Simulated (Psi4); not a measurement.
**BCl2F (dichlorofluoroborane) at SCAN/def2-TZVPD (density fitting, sweep point 7)**

What is the vertical ionisation energy of BCl2F (dichlorofluoroborane) at SCAN/def2-TZVPD (density fitting, sweep point 7)? 

Program for the calculation: Psi4 1.11.

4 further runs of the same task are left out: 4 set aside as unsound or not needed.

## 1. Starting point

BCl2F: 4 atoms, total charge 0, spin state singlet. As SMILES, `FB(Cl)Cl`. The shape is that of a PBE0-D4/def2-TZVP optimisation.

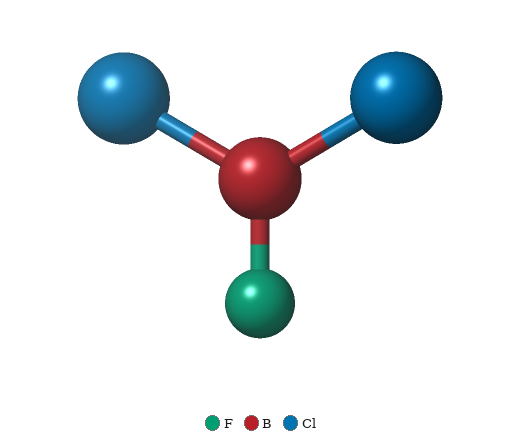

The structure, seen from a chosen angle (fluorine teal, boron red, chlorine blue).

## 2. A single-point energy at SCAN/def2-TZVPD (density fitting, sweep point 7)

bcl2f.in

```
memory 1600 mb

molecule m {
  F      0.21612798    -2.20213565    -1.47623515
  B      0.01494773    -0.15233082    -0.10212080
  Cl    -2.92820622     0.70634183     1.07982730
  Cl     2.69713051     1.64810574     0.49852865
  units au
  symmetry c1
}

set {
  basis                def2-TZVPD
  puream               true
  scf_type             df
  dft_radial_points    150
  dft_spherical_points 974
}

e_tot, wfn = energy("scan", return_wfn=True)
```

Run with:

```
psi4 bcl2f.in bcl2f.out -n 1
```

bcl2f.out, cut to the lines that bear on the results:

```text
[...]
  Running in c1 symmetry.
[...]
  Nuclear repulsion =  181.669072837694472
[...]
  Multiplicity = 1
[...]
  Nalpha       = 24
  Nbeta        = 24
[...]
    Number of basis functions: 169
[...]
   @DF-RKS iter   1: -1045.24435371642994   -9.79295e-02   3.44864e-03 ADIIS/DIIS
[...]
   @DF-RKS iter   9: -1045.35453515443464   -1.57802e-08   1.77005e-07 DIIS
[...]
    Orbital Energies [Eh]
    ---------------------
    Doubly Occupied:
       1A   -101.222928     2A   -101.222926     3A    -24.530287
       4A     -9.395072     5A     -9.395072     6A     -7.136884
       7A     -7.136882     8A     -7.132454     9A     -7.132454
      10A     -7.130602    11A     -7.130602    12A     -6.782107
      13A     -1.218311    14A     -0.845070    15A     -0.815210
      16A     -0.550430    17A     -0.476183    18A     -0.470595
      19A     -0.462191    20A     -0.378686    21A     -0.356127
      22A     -0.340666    23A     -0.327226    24A     -0.307405
[...]
  @DF-RKS Final Energy: -1045.35453515443464
   => Energetics <=
    Nuclear Repulsion Energy =            181.6690728376944719
    One-Electron Energy =               -1805.0509725761285154
    Two-Electron Energy =                 649.2042726898081355
    DFT Exchange-Correlation Energy =     -71.1769081058087352
    Empirical Dispersion Energy =           0.0000000000000000
    VV10 Nonlocal Energy =                  0.0000000000000000
    Total Energy =                      -1045.3545351544346431
[...]
 Multipole Moments:
 ------------------------------------------------------------------------------------
     Multipole            Electronic (a.u.)      Nuclear  (a.u.)        Total (a.u.)
 ------------------------------------------------------------------------------------
 L = 1.  Multiply by 2.5417464519 to convert [e a0] to [Debye]
 Dipole X            :          0.0708407           -0.0786930           -0.0078523
 Dipole Y            :         -0.7218188            0.8018151            0.0799963
 Dipole Z            :         -0.4838898            0.5375133            0.0536236
 Magnitude           :                                                    0.0966259
[...]
```

Wall time 1.8 min (1 thread of Intel Xeon at 2.70GHz, shared host); peak memory 1.2 GiB.

## 3. The doublet cation at the same level

calc.dat

```
memory 1600 mb

molecule mol {
  1 2
  F      0.21612798    -2.20213565    -1.47623515
  B      0.01494773    -0.15233082    -0.10212080
  Cl    -2.92820622     0.70634183     1.07982730
  Cl     2.69713051     1.64810574     0.49852865
  units au
  symmetry c1
}

set {
  basis                def2-TZVPD
  reference            uks
  puream               true
  scf_type             df
  dft_radial_points    150
  dft_spherical_points 974
  maxiter              100
}

energy("scan")
```

Run with:

```
psi4 -i calc.dat -o calc.out -n 1
```

calc.out, cut to the lines that bear on the results:

```text
[...]
  Running in c1 symmetry.
[...]
  Nuclear repulsion =  181.669072837694472
[...]
  Multiplicity = 2
[...]
  Nalpha       = 24
  Nbeta        = 23
[...]
    Number of basis functions: 169
[...]
   @DF-UKS iter   1: -1044.84490093723616    3.01523e-01   2.97466e-03 DIIS/ADIIS
[...]
   @DF-UKS iter  11: -1044.92565074420577   -8.57999e-08   2.67090e-07 DIIS
[...]
   @S^2 Observed:                7.551053080E-01
[...]
    Orbital Energies [Eh]
    ---------------------
    Alpha Occupied:
       1A   -101.527525     2A   -101.527523     3A    -24.760206
       4A     -9.693910     5A     -9.693909     6A     -7.440235
       7A     -7.440235     8A     -7.433688     9A     -7.433686
      10A     -7.428841    11A     -7.428841    12A     -7.031548
      13A     -1.442799    14A     -1.129902    15A     -1.102131
      16A     -0.782599    17A     -0.730899    18A     -0.722840
      19A     -0.686299    20A     -0.629081    21A     -0.628776
      22A     -0.611725    23A     -0.601904    24A     -0.592309
    Alpha Virtual:
      25A     -0.304640    26A     -0.229467    27A     -0.165895
[...]
  @DF-UKS Final Energy: -1044.92565074420577
   => Energetics <=
    Nuclear Repulsion Energy =            181.6690728376944719
    One-Electron Energy =               -1792.0132319667036427
    Two-Electron Energy =                 636.2262221502651300
    DFT Exchange-Correlation Energy =     -70.8077137654618127
    Empirical Dispersion Energy =           0.0000000000000000
    VV10 Nonlocal Energy =                  0.0000000000000000
    Total Energy =                      -1044.9256507442057682
[...]
 Multipole Moments:
 ------------------------------------------------------------------------------------
     Multipole            Electronic (a.u.)      Nuclear  (a.u.)        Total (a.u.)
 ------------------------------------------------------------------------------------
 L = 1.  Multiply by 2.5417464519 to convert [e a0] to [Debye]
 Dipole X            :          0.0287762           -0.0786930           -0.0499168
 Dipole Y            :         -0.2932218            0.8018151            0.5085934
 Dipole Z            :         -0.1965726            0.5375133            0.3409407
 Magnitude           :                                                    0.6143285
[...]
```

Wall time 3 min (1 thread of Intel Xeon at 2.70GHz, shared host); peak memory 1.2 GiB.

## 4. Summary of results

Level: SCAN/def2-TZVPD (density fitting, sweep point 7).

| quantity | value |
| --- | --- |
| singlet BCl2F: total energy | -1045.35454 Eh |
| singlet BCl2F: dipole moment | 0.25 D |
| singlet BCl2F: HOMO energy | -8.36 eV |
| singlet BCl2F: LUMO energy | -1.80 eV |
| singlet BCl2F: HOMO–LUMO gap | 6.56 eV |
| doublet cation: total energy | -1044.92565 Eh |
| doublet cation: HOMO energy (highest over α and β) | -15.87 eV |
| doublet cation: LUMO energy (lowest over α and β) | -14.89 eV |
| doublet cation: ⟨S²⟩ | 0.755 |
| vertical ionisation energy (to the doublet cation) | 11.671 eV |

What this shows: The vertical ionisation energy comes to 11.67 eV (1126 kJ/mol). −ε(HOMO) before ionisation, 8.36 eV, is 3.31 eV below this ionisation energy.
